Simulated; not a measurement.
# NaLi5: one candidate of a structure search, part 2 of 3

Aim: relax a trial structure of NaLi5 and see where it ends, then test the end with a random kick.

DFT PBE, scalar-relativistic, plane waves, PAW. The steps go on from the part before.

**5. Random kick, then relaxation**

Atoms are moved at random (σ = 0.15 Å a coordinate) and the cell is strained at random (σ = 1.5 % a component).

File input.yaml:

```yaml
crystal:
  lattice:
    - [5.3262674255, 0.047233242, -0.1137069261]
    - [2.6183123995, -5.1166868074, -0.0331968734]
    - [0.2716302725, 0.0486826637, -10.5770436996]
  atoms:
    - { symbol: Na, position: [0.0205733598, 1.0093329977, 0.990446919] }
    - { symbol: Na, position: [-0.0036379425, 1.0008556492, 0.5048822626] }
    - { symbol: Li, position: [0.3453592807, 0.3366750634, 1.0208480202] }
    - { symbol: Li, position: [0.3240027338, 0.3867663872, 0.476563785] }
    - { symbol: Li, position: [0.7375323018, 0.6787428594, 1.0175402421] }
    - { symbol: Li, position: [0.720513354, 0.6376565095, 0.4941097203] }
    - { symbol: Li, position: [0.3993498974, 0.6136269287, 0.7282709253] }
    - { symbol: Li, position: [0.2927522289, 0.6517492169, 0.2478969603] }
    - { symbol: Li, position: [0.9529743479, 0.3501519173, 0.7578839989] }
    - { symbol: Li, position: [0.9522066104, 0.3667512992, 0.2764421521] }
    - { symbol: Li, position: [0.6224970519, -0.0432748157, 0.7274539959] }
    - { symbol: Li, position: [0.6390647759, 0.0109659871, 0.2564000182] }
basis:
  ecutwfc: 420
kpoints:
  mp_grid: { grid: [6, 6, 2] }
hamiltonian:
  xc: pbe
scf:
  occupations: { method: gaussian, width: 0.2 }
  lower_state_search: "off"
output:
  forces: true
  stress: true
  eigenvalues: true
relax:
  adjacent_minimum: "off"
  f_tol: 0.025
  max_steps: 60
  cell: { stress_tol: 0.25 }
```

Started as:

```console
dft run input.yaml --threads 4 --pin off --max-ram 8192MiB --backend cpu --events-out ev --progress --plain --runs-dir out
```

Output:

```text
Warning: RAYON_NUM_THREADS=4 ignored (pool sized by the plan → 4); use --threads N
Engine: dft, aarch64-unknown-linux-gnu
Pseudopotentials: kind: paw
Pseudopotential: Na, paw, valence charge 9, recommended cutoff 420 eV (normal), Na.paw
Pseudopotential: Li, paw, valence charge 3, recommended cutoff 420 eV (normal), Li.paw
Functional definition: PBE
  parameter kappa = 0.804
  parameter beta = 0.06672455060314922
  exchange = pbe_x(kappa = kappa, mu = beta*pi^2/3)
  correlation = pbe_c(beta = beta)
Crystal: 12 atoms, lattice volume = 289.398 Å³
Basis set: ecut = 420 eV, 5651 PW (Γ), exchange–correlation on 72×80×144 points (8 copies of the dense FFT grid, shifted against one another)
Bands: 36, of which v1, the nominal top of the filled ones, is band 24 counted from 1 (23 counted from 0)
Symmetry: 1 space group operations
Space group: P1 (ITA 1), of the structure as read, at distance tolerance 6.6e-5 Å
k-points: 40 of 72 (time reversal used)
Non-local potential: Na, projectors of the file, l = 0: 3, l = 1: 2, l = 2: 1
Non-local potential: Li, projectors of the file, l = 0: 3, l = 1: 2, l = 2: 1
PAW form: soft (Blöchl's): semilocal exchange-correlation on the pseudo side does not see the compensation charge
PAW one-centre angular grid: Na, 110 points (default); XC on 64 Gauss nodes
PAW one-centre angular grid: Li, 110 points (default); XC on 64 Gauss nodes
Initial density: superposition of atomic densities (neutral atoms: chi_scale 0, normalization atom), corrected by the library's trained network
Initial wavefunctions: pseudopotential atomic-orbital guess
Functional: x = pbe(κ = 0.804, μ = 0.2195149727645171), c = pbe(β = 0.06672455060314922)
SCF iter   1: F=—  HF=-5018.892621 eV  |F-HF|=—  |Δ(HF+E_count)|=         —  Δρ=9.86e-4  dr2=2.57e-2  ethr=1.77e-3  ⟨swp⟩=11.0  Hψ=8030  notcnv=0
preconditioner: auto → Kerker (q_TF=auto, 2.022 Å⁻¹)  [metal: Δε(μ)=0.011 eV  Ē_g=3.632 eV  σ=0.200 eV  W_gap=0.03  n_scr=36 (ndim 8)  ℏωp=7.6 eV  f_vac=0.000  D(μ)=5.65/eV (n_scr^D=36)]
SCF iter   2: F=—  HF=-5018.890603 eV  |F-HF|=—  |Δ(HF+E_count)|=   2.02e-3  Δρ=6.87e-4  dr2=1.34e-2  ethr=5.35e-5  ⟨swp⟩=1.0  Hψ=1760  notcnv=0
SCF iter   3: F=—  HF=-5018.889179 eV  |F-HF|=—  |Δ(HF+E_count)|=   1.42e-3  Δρ=3.46e-4  dr2=3.71e-4  ethr=2.79e-5  ⟨swp⟩=1.5  Hψ=1339  notcnv=0
SCF iter   4: F=—  HF=-5018.889027 eV  |F-HF|=—  |Δ(HF+E_count)|=   1.52e-4  Δρ=1.05e-4  dr2=1.94e-4  ethr=7.72e-7  ⟨swp⟩=2.0  Hψ=2020  notcnv=0
SCF iter   5: F=—  HF=-5018.888992 eV  |F-HF|=—  |Δ(HF+E_count)|=   3.56e-5  Δρ=4.21e-5  dr2=1.57e-5  ethr=4.03e-7  ⟨swp⟩=1.4  Hψ=1326  notcnv=0
SCF iter   6: F=—  HF=-5018.889058 eV  |F-HF|=—  |Δ(HF+E_count)|=   6.58e-5  Δρ=7.35e-6  dr2=4.02e-7  ethr=3.26e-8  ⟨swp⟩=2.0  Hψ=1548  notcnv=0
SCF iter   7: F=—  HF=-5018.889057 eV  |F-HF|=—  |Δ(HF+E_count)|=   7.46e-8  Δρ=2.83e-6  dr2=1.47e-7  ethr=2.08e-10  ⟨swp⟩=10.1  Hψ=5616  notcnv=0
SCF iter   8: F=-5018.889057 eV  HF=-5018.889057 eV  |F-HF|=8.00e-9  |Δ(HF+E_count)|=   1.93e-8  Δρ=8.74e-7  dr2=1.08e-8  ethr=2.08e-10  ⟨swp⟩=3.0  Hψ=3562  notcnv=0
SCF 1 converged in 8 iterations: F = -5018.889057 eV  dr2 = 1.08e-8
relax step   1: F+E_penalty+E_count = -5018.88905744 eV  Δ(F+E_penalty+E_count) = +0.000e0 eV  max|allowed force component| = 6.045e-1 eV/Å  Δτ_max = 0.0000 Å  P = -0.118 GPa  Ω = 289.398 Å³  (8 SCF iters, dr2 threshold 1.00e-7 eV, accepted)
Crystal: 12 atoms, lattice volume = 283.713 Å³
Basis set: ecut = 420 eV, 5545 PW (Γ), exchange–correlation on 72×80×144 points (8 copies of the dense FFT grid, shifted against one another)
Initial density: handed on by an earlier stage of this run
Initial wavefunctions: those handed on with the density
iter 1 solved again at ethr=4.90e-4 eV; its pass at ethr=3.10e-3 eV (dr2=2.35e-1 eV) is discarded
SCF iter   1: F=—  HF=-5019.298058 eV  |F-HF|=—  |Δ(HF+E_count)|=         —  Δρ=2.83e-3  dr2=2.40e-1  ethr=4.90e-4  ⟨swp⟩=1.0  Hψ=8073  notcnv=0
preconditioner: auto → Kerker (q_TF=auto, 2.029 Å⁻¹)  [metal: Δε(μ)=0.024 eV  Ē_g=3.688 eV  σ=0.200 eV  W_gap=0.07  n_scr=36 (ndim 8)  ℏωp=7.6 eV  f_vac=0.000  D(μ)=5.60/eV (n_scr^D=36)]
SCF iter   2: F=—  HF=-5019.277834 eV  |F-HF|=—  |Δ(HF+E_count)|=   2.02e-2  Δρ=1.85e-3  dr2=9.45e-2  ethr=4.90e-4  ⟨swp⟩=1.0  Hψ=1440  notcnv=0
SCF iter   3: F=—  HF=-5019.263758 eV  |F-HF|=—  |Δ(HF+E_count)|=   1.41e-2  Δρ=2.43e-4  dr2=7.21e-4  ethr=1.97e-4  ⟨swp⟩=1.2  Hψ=1451  notcnv=0
SCF iter   4: F=—  HF=-5019.263584 eV  |F-HF|=—  |Δ(HF+E_count)|=   1.74e-4  Δρ=5.68e-5  dr2=4.82e-5  ethr=1.50e-6  ⟨swp⟩=2.0  Hψ=1637  notcnv=0
SCF iter   5: F=—  HF=-5019.263576 eV  |F-HF|=—  |Δ(HF+E_count)|=   7.99e-6  Δρ=2.37e-5  dr2=1.97e-6  ethr=1.00e-7  ⟨swp⟩=2.0  Hψ=1602  notcnv=0
SCF iter   6: F=-5019.263575 eV  HF=-5019.263575 eV  |F-HF|=2.08e-7  |Δ(HF+E_count)|=   7.39e-7  Δρ=7.72e-6  dr2=3.40e-7  ethr=2.50e-9  ⟨swp⟩=8.6  Hψ=6620  notcnv=0
SCF 2 converged in 6 iterations: F = -5019.263575 eV  dr2 = 3.40e-7
relax step   2: F+E_penalty+E_count = -5019.26357507 eV  Δ(F+E_penalty+E_count) = -3.745e-1 eV  max|allowed force component| = 2.255e-1 eV/Å  Δτ_max = 0.1949 Å  P = -0.210 GPa  Ω = 283.713 Å³  energy of the carried Pulay correction = +4.005e-5 eV  (6 SCF iters, dr2 threshold 1.20e-6 eV, accepted)
Crystal: 12 atoms, lattice volume = 274.966 Å³
Basis set: ecut = 420 eV, 5387 PW (Γ), exchange–correlation on 72×80×144 points (8 copies of the dense FFT grid, shifted against one another)
iter 1 solved again at ethr=7.59e-4 eV; its pass at ethr=3.10e-3 eV (dr2=3.64e-1 eV) is discarded
SCF iter   1: F=—  HF=-5019.418673 eV  |F-HF|=—  |Δ(HF+E_count)|=         —  Δρ=3.07e-3  dr2=3.68e-1  ethr=7.59e-4  ⟨swp⟩=1.0  Hψ=8877  notcnv=0
preconditioner: auto → Kerker (q_TF=auto, 2.040 Å⁻¹)  [metal: Δε(μ)=0.018 eV  Ē_g=3.764 eV  σ=0.200 eV  W_gap=0.05  n_scr=36 (ndim 8)  ℏωp=7.8 eV  f_vac=0.000  D(μ)=5.48/eV (n_scr^D=36)]
SCF iter   2: F=—  HF=-5019.391591 eV  |F-HF|=—  |Δ(HF+E_count)|=   2.71e-2  Δρ=1.96e-3  dr2=1.40e-1  ethr=7.59e-4  ⟨swp⟩=1.0  Hψ=1440  notcnv=0
SCF iter   3: F=—  HF=-5019.374089 eV  |F-HF|=—  |Δ(HF+E_count)|=   1.75e-2  Δρ=2.64e-4  dr2=8.03e-4  ethr=2.92e-4  ⟨swp⟩=1.1  Hψ=1451  notcnv=0
SCF iter   4: F=—  HF=-5019.373884 eV  |F-HF|=—  |Δ(HF+E_count)|=   2.05e-4  Δρ=9.33e-5  dr2=6.20e-5  ethr=1.67e-6  ⟨swp⟩=2.1  Hψ=1641  notcnv=0
SCF iter   5: F=—  HF=-5019.373870 eV  |F-HF|=—  |Δ(HF+E_count)|=   1.38e-5  Δρ=3.47e-5  dr2=4.84e-6  ethr=1.29e-7  ⟨swp⟩=2.0  Hψ=2120  notcnv=0
SCF iter   6: F=-5019.373868 eV  HF=-5019.373869 eV  |F-HF|=4.41e-7  |Δ(HF+E_count)|=   1.85e-6  Δρ=8.49e-6  dr2=6.62e-7  ethr=2.50e-9  ⟨swp⟩=8.7  Hψ=6881  notcnv=0
SCF 3 converged in 6 iterations: F = -5019.373868 eV  dr2 = 6.62e-7
relax step   3: F+E_penalty+E_count = -5019.37386810 eV  Δ(F+E_penalty+E_count) = -1.103e-1 eV  max|allowed force component| = 6.482e-2 eV/Å  Δτ_max = 0.1880 Å  P = +0.082 GPa  Ω = 274.966 Å³  energy of the carried Pulay correction = +1.033e-4 eV  (6 SCF iters, dr2 threshold 1.20e-6 eV, accepted)
[... 10 lines left out ...]
relax step   4: F+E_penalty+E_count = -5019.40439392 eV  Δ(F+E_penalty+E_count) = -3.053e-2 eV  max|allowed force component| = 1.326e-2 eV/Å  Δτ_max = 0.1266 Å  P = +0.014 GPa  Ω = 276.236 Å³  energy of the carried Pulay correction = +9.396e-5 eV  (5 SCF iters, dr2 threshold 2.63e-7 eV, accepted)
[... 12 lines left out ...]
relax step   5: F+E_penalty+E_count = -5019.40664423 eV  Δ(F+E_penalty+E_count) = -2.250e-3 eV  max|allowed force component| = 3.697e-2 eV/Å  Δτ_max = 0.1693 Å  P = +0.006 GPa  Ω = 276.406 Å³  energy of the carried Pulay correction = +9.272e-5 eV  (7 SCF iters, accepted)
[... 11 lines left out ...]
relax step   6: F+E_penalty+E_count = -5019.41286365 eV  Δ(F+E_penalty+E_count) = -6.219e-3 eV  max|allowed force component| = 8.322e-3 eV/Å  Δτ_max = 0.0884 Å  P = +0.001 GPa  Ω = 276.507 Å³  energy of the carried Pulay correction = +9.198e-5 eV  (6 SCF iters, dr2 threshold 8.54e-8 eV, accepted)
Basis set: ecut = 420 eV, 5411 PW (Γ), exchange–correlation on 80×80×144 points (8 copies of the dense FFT grid, shifted against one another)
Initial wavefunctions: pseudopotential atomic-orbital guess (no wavefunctions were taken with the density)
iter 1 solved again at ethr=1.92e-7 eV; its pass at ethr=3.10e-3 eV (dr2=9.21e-5 eV) is discarded
SCF iter   1: F=—  HF=-5019.412294 eV  |F-HF|=—  |Δ(HF+E_count)|=         —  Δρ=1.54e-4  dr2=1.67e-6  ethr=1.92e-7  ⟨swp⟩=2.4  Hψ=11166  notcnv=0
preconditioner: auto → Kerker (q_TF=auto, 2.038 Å⁻¹)  [metal: Δε(μ)=0.021 eV  Ē_g=3.751 eV  σ=0.200 eV  W_gap=0.06  n_scr=36 (ndim 8)  ℏωp=7.7 eV  f_vac=0.000  D(μ)=5.22/eV (n_scr^D=36)]
SCF iter   2: F=—  HF=-5019.412556 eV  |F-HF|=—  |Δ(HF+E_count)|=   2.62e-4  Δρ=7.75e-5  dr2=4.01e-7  ethr=3.48e-9  ⟨swp⟩=2.0  Hψ=2420  notcnv=0
SCF iter   3: F=—  HF=-5019.412649 eV  |F-HF|=—  |Δ(HF+E_count)|=   9.26e-5  Δρ=5.28e-6  dr2=1.30e-8  ethr=8.36e-10  ⟨swp⟩=2.0  Hψ=2454  notcnv=0
SCF iter   4: F=—  HF=-5019.412649 eV  |F-HF|=—  |Δ(HF+E_count)|=   4.00e-7  Δρ=1.04e-6  dr2=6.09e-9  ethr=6.25e-12  ⟨swp⟩=7.2  Hψ=5182  notcnv=0
SCF iter   5: F=-5019.412649 eV  HF=-5019.412649 eV  |F-HF|=2.82e-11  |Δ(HF+E_count)|=   4.29e-9  Δρ=2.02e-7  dr2=2.11e-10  ethr=6.25e-12  ⟨swp⟩=3.9  Hψ=3762  notcnv=0
SCF 7 converged in 5 iterations: F = -5019.412649 eV  dr2 = 2.11e-10
relax step   7: F+E_penalty+E_count = -5019.41264940 eV  Δ(F+E_penalty+E_count) = +2.143e-4 eV  max|allowed force component| = 8.317e-3 eV/Å  Δτ_max = 0.0000 Å  P = +0.002 GPa  Ω = 276.507 Å³  stress off target by 5.96e-2 GPa  SCF on the basis re-selected at this cell (its energy is not comparable with the rows above)  (5 SCF iters)
basis re-selected at this cell: Δ(F+E_penalty+E_count) = +2.143e-4 eV, ΔP = +0.001 GPa vs the last step (what re-selecting the basis moved, of the pressure what is left beyond the Pulay correction that the steps carried, after the strain that the cell walked since its last selection, with what the two solves' SCF thresholds leave and, on support functions, any second-order correction that the steps lacked; it is no measure of the basis error at this ecutwfc). The dense FFT grid was sized anew with the basis: this SCF ran on 40×40×72 points, the steps before it on 36×40×72, so part of this shift can come from that change (see relax.cell in the input reference). This SCF's stress stands 5.96e-2 GPa from its target on what of the cell is left free (relax.cell.stress_tol is 2.50e-1 GPa) and its largest allowed force component is 8.32e-3 eV/Å (relax.f_tol is 2.50e-2 eV/Å): within both
SCF converged after 5 iterations
Free energy (F): -5019.412649 eV
Harris-Foulkes:  -5019.412649 eV  (|F-HF|=2.82e-11)
Internal energy: -5019.308252 eV  (E = F + TS)
E sigma→0 (E₀):  -5019.360451 eV
Entropy (-TS):   -0.104397 eV (-8.700 meV/atom)
Fermi energy:    1.235009 eV
--- Per-component energies (eV) ---
  E_band       = -1393.861113
  E_kinetic    = 451.188758
  E_local      = -4383.825687  (includes V_loc(G=0)·N_el)
  E_nonlocal   = -102.071744
  E_hartree    = 1537.167277
  E_xc         = -176.960570
  E_vxc        = -227.603325  (∫ρ·V_xc dr)
  E_paw        = -736.271903  (= ΣΔE_a)
  E_vpaw       = -205.883992  (= ΣTr[D̂ρ^β])
  E_aug_tail   = 0.000095  (compensation charges beyond the density's cutoff)
  E_ewald      = -1608.534478
  E_smearing   = -0.104397  (= −TS)
  E_closure    = 0.000000  (closes the sum)
  Σ components = -5019.412649   (vs F -5019.412649, Δ=0.00e0)
--- Forces (eV/Å), atoms counted from 1 ---
  atom   1  Na    -0.00548525     0.00192147     0.00272149
  atom   2  Na    -0.00077633    -0.00008095    -0.00119864
  atom   3  Li    -0.00310089    -0.00169888     0.00206586
  atom   4  Li    -0.00684128     0.00078722     0.00264866
  atom   5  Li    -0.00588648    -0.00106365    -0.00179852
  atom   6  Li    -0.00441498    -0.00162491     0.00143463
  atom   7  Li     0.00354088     0.00210630    -0.00585963
  atom   8  Li     0.00568271     0.00062717    -0.00049218
  atom   9  Li     0.00831697    -0.00113277     0.00011233
  atom  10  Li     0.00477736    -0.00184583     0.00064683
  atom  11  Li    -0.00036884     0.00028067     0.00095664
  atom  12  Li     0.00455504     0.00172411    -0.00123791
  max |Σ_I F_I| component: 1.10e-6 eV/Å
--- Stress (GPa, compression-positive) ---
        0.014463      -0.001112       0.048039
       -0.001112       0.020948       0.003112
        0.048039       0.003112      -0.028226
  P = ⅓ Tr σ = 0.0024 GPa (0.024 kbar)
--- Band table (eV; the first three rows and the last of 40) ---
  k-point 0: bands = ["-51.1678", "-51.1676", "-45.5515", "-45.5505", "-45.5459", "-45.5451", "-45.5021", "-45.5011", "-45.4947", "-45.4938", "-45.4907", "-45.4905", "-23.0964", "-23.0961", "-23.0960", "-23.0960", "-23.0946", "-23.0942", "-2.3084", "-1.2576", "-1.1131", "1.3374", "2.4264", "2.4463", "2.9243", "2.9437", "3.1135", "3.1595", "3.3272", "3.4197", "3.4277", "3.6589", "3.6644", "3.6881", "3.7054", "4.2703"]
  k-point 1: bands = ["-51.1678", "-51.1676", "-45.5514", "-45.5506", "-45.5459", "-45.5451", "-45.5021", "-45.5012", "-45.4947", "-45.4938", "-45.4907", "-45.4905", "-23.0964", "-23.0961", "-23.0960", "-23.0960", "-23.0945", "-23.0943", "-2.0276", "-2.0265", "0.1587", "0.1614", "2.7132", "2.7166", "2.7211", "2.7263", "2.9271", "2.9471", "3.4236", "3.4343", "3.4450", "3.4489", "3.5113", "3.5300", "5.4338", "5.4404"]
  k-point 2: bands = ["-51.1678", "-51.1676", "-45.5512", "-45.5502", "-45.5462", "-45.5454", "-45.5016", "-45.5006", "-45.4949", "-45.4940", "-45.4910", "-45.4908", "-23.0965", "-23.0961", "-23.0961", "-23.0960", "-23.0946", "-23.0942", "-2.1614", "-1.1026", "-0.9742", "1.2937", "1.5054", "1.8600", "2.1754", "2.3256", "2.6454", "2.7142", "2.7473", "3.6711", "3.8987", "4.0285", "4.1160", "4.3921", "4.8388", "4.9241"]
  k-point 39: bands = ["-51.1678", "-51.1676", "-45.5495", "-45.5487", "-45.5478", "-45.5470", "-45.4982", "-45.4977", "-45.4973", "-45.4967", "-45.4917", "-45.4914", "-23.0966", "-23.0963", "-23.0962", "-23.0961", "-23.0945", "-23.0943", "-0.7339", "-0.7326", "-0.6572", "-0.6567", "1.4073", "1.4128", "1.4278", "1.4294", "1.6105", "1.6156", "2.1334", "2.1371", "4.7489", "4.7564", "4.9318", "4.9340", "6.1034", "6.1070"]
--- Relaxed structure (6 steps of the walk, 6 accepted, 1 SCFs on fresh bases) ---
  F+E_penalty+E_count = -5019.41264940 eV   max|allowed force component| = 8.317e-3 eV/Å   (the final SCF, on the basis selected at the relaxed cell)
  cell:  # Å, volume = 276.5066 Å³
    - [5.518475816890397, -0.0003042891687959007, -0.01482500999754921]
    - [2.7557685565321863, -4.814450628491145, -0.00514103088311979]
    - [0.08866249206156637, 0.0017802921646502476, -10.407904454015439]
  atoms:
    - { symbol: Na, position: [0.005034518489691515, 0.9998260522508178, 1.0007249113884962] }
    - { symbol: Na, position: [0.003572171553270668, 0.999737334017602, 0.4990791209421473] }
    - { symbol: Li, position: [0.3377306699586352, 0.33355975306797025, 0.9997003296317507] }
    - { symbol: Li, position: [0.3373077337732361, 0.33349851370249844, 0.500445088451213] }
    - { symbol: Li, position: [0.6718493297840222, 0.6656589498724215, 0.9995043805539436] }
    - { symbol: Li, position: [0.670868676010149, 0.6658382387393679, 0.5002642225945364] }
    - { symbol: Li, position: [0.3489028296614854, 0.6477073263975599, 0.749371368787415] }
    - { symbol: Li, position: [0.3497067339311925, 0.6455425527902334, 0.24983364898961016] }
    - { symbol: Li, position: [0.9955907279030457, 0.35313917174242065, 0.7497362927189295] }
    - { symbol: Li, position: [0.9952052967656402, 0.35458371985067316, 0.24994654860984253] }
    - { symbol: Li, position: [0.6451968121414123, 0.0005065589853873606, 0.7502637140805067] }
    - { symbol: Li, position: [0.6422225000282192, 0.000401828483048549, 0.24986937315160973] }
```

Run time: 53 s. Hardware: 4 threads of Arm Neoverse V2, shared host; peak memory 0.74 GiB.

Relaxation path:

| step | energy from step 1 (eV/cell) | largest force component (eV/Å) | pressure (GPa) | volume (Å³) |
| --- | --- | --- | --- | --- |
| 1 | 0.0000 | 0.6045 | -0.12 | 289.40 |
| 2 | -0.3745 | 0.2255 | -0.21 | 283.71 |
| 3 | -0.4848 | 0.0648 | 0.08 | 274.97 |
| 4 | -0.5153 | 0.0133 | 0.01 | 276.24 |
| 5 | -0.5176 | 0.0370 | 0.01 | 276.41 |
| 6 | -0.5238 | 0.0083 | 0.00 | 276.51 |
| 7 | -0.5236 | 0.0083 | 0.00 | 276.51 |

Step 1 is the start. Step 7 repeats the geometry before it on a plane-wave basis chosen anew for that cell, so its energy need not be comparable with the rows above.

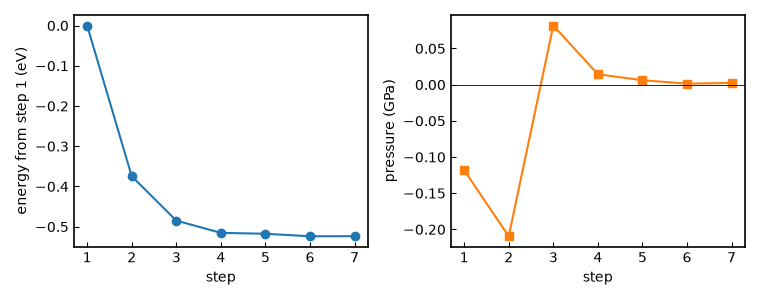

Energy and pressure along the relaxation.

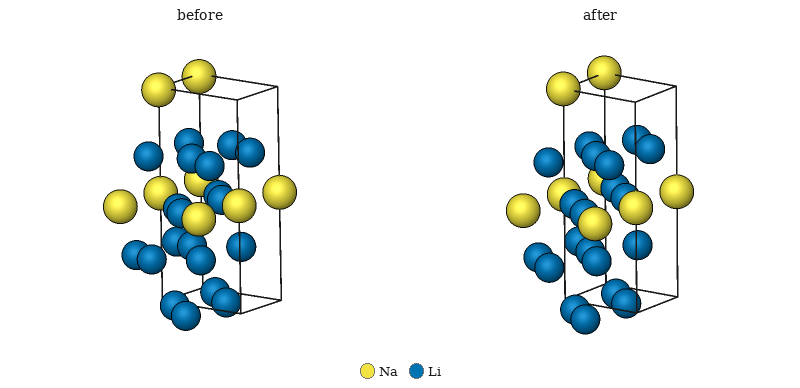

The structure before (left) and after (right) the relaxation, drawn at the same scale.

|  | before | after | change |
| --- | --- | --- | --- |
| a (Å) | 5.328 | 5.518 | +3.6 % |
| b (Å) | 5.748 | 5.547 | -3.5 % |
| c (Å) | 10.581 | 10.408 | -1.6 % |
| α (°) | 89.23 | 89.71 | +0.5 % |
| β (°) | 87.30 | 89.36 | +2.4 % |
| γ (°) | 63.41 | 60.21 | -5.0 % |
| volume (Å³/atom) | 24.12 | 23.04 | -4.5 % |
| shortest distance (Å) | 2.677 | 3.094 | +15.6 % |
| space group (0.01 Å) | P1 | Cm | changed |

Change from the reference: -2.9 meV/atom, +0.1 % in volume. At a tolerance of 0.1 Å, which suits this loose relaxation, its space group is Cm. The end is relaxed again on a finer mesh, to see whether the gain is real. In a metal a coarse mesh leaves noise of tens of meV/atom between unlike cells.

**6. The kicked end on a coarse mesh**

The end of the kicked run is made exact in the group found at a tolerance of 0.05 Å and reduced to its primitive cell.

File input.yaml:

```yaml
crystal:
  lattice:
    - [2.7592478692, -4.8143002698, 0.0]
    - [2.7592478692, 4.8143002698, 0.0]
    - [-0.0583110502, 0.0, 5.2038144331]
  atoms:
    - { symbol: Na, position: [0.9959149618, 0.9959149618, 0.9998040323] }
    - { symbol: Li, position: [0.662699105, 0.3289516647, 0.0001454181] }
    - { symbol: Li, position: [0.3289516647, 0.662699105, 0.0001454181] }
    - { symbol: Li, position: [0.6509135251, 0.0040702786, 0.4992050178] }
    - { symbol: Li, position: [0.0040702786, 0.6509135251, 0.4992050178] }
    - { symbol: Li, position: [0.3561724005, 0.3561724005, 0.5001330872] }
basis:
  ecutwfc: 420
kpoints:
  mp_grid: { grid: [4, 4, 4] }
hamiltonian:
  xc: pbe
scf:
  occupations: { method: gaussian, width: 0.1 }
  lower_state_search: "off"
output:
  forces: true
  stress: true
  eigenvalues: true
```

Started as:

```console
dft run input.yaml --threads 4 --pin off --max-ram 8192MiB --backend cpu --events-out ev --progress --plain --runs-dir out
```

Output (excerpt; [...] marks lines left out):

```text
[...]
SCF converged after 6 iterations
Free energy (F): -2509.671344 eV
[...]
E sigma→0 (E₀):  -2509.660105 eV
Entropy (-TS):   -0.022479 eV (-3.746 meV/atom)
Fermi energy:    1.190780 eV
[...]
--- Forces (eV/Å), atoms counted from 1 ---
  atom   1  Na     0.00303560    -0.00000000    -0.00163022
  atom   2  Li     0.00473037    -0.00013672    -0.00287976
  atom   3  Li     0.00473037     0.00013672    -0.00287976
[...]
--- Stress (GPa, compression-positive) ---
        0.067495      -0.000000      -0.087140
       -0.000000       0.126647       0.000000
       -0.087140       0.000000      -0.103555
  P = ⅓ Tr σ = 0.0302 GPa (0.302 kbar)
--- Band table (eV; the first three rows and the last of 24) ---
  k-point 0: bands = ["-51.1619", "-45.5335", "-45.5271", "-45.5104", "-45.5040", "-45.4993", "-23.0908", "-23.0898", "-23.0884", "-2.3084", "1.3382", "2.4300", "2.4441", "2.9312", "3.3210", "3.4209", "3.4315", "3.6886"]
[...]
```

Wall time 1 s (4 threads of Arm Neoverse V2, shared host); peak memory 0.36 GiB.

The probe gives pressure 0.0 GPa, largest force 0.01 eV/Å, gap on this mesh none (metal). The coarse relaxation is skipped.

(Part 2 of 3 ends here.)
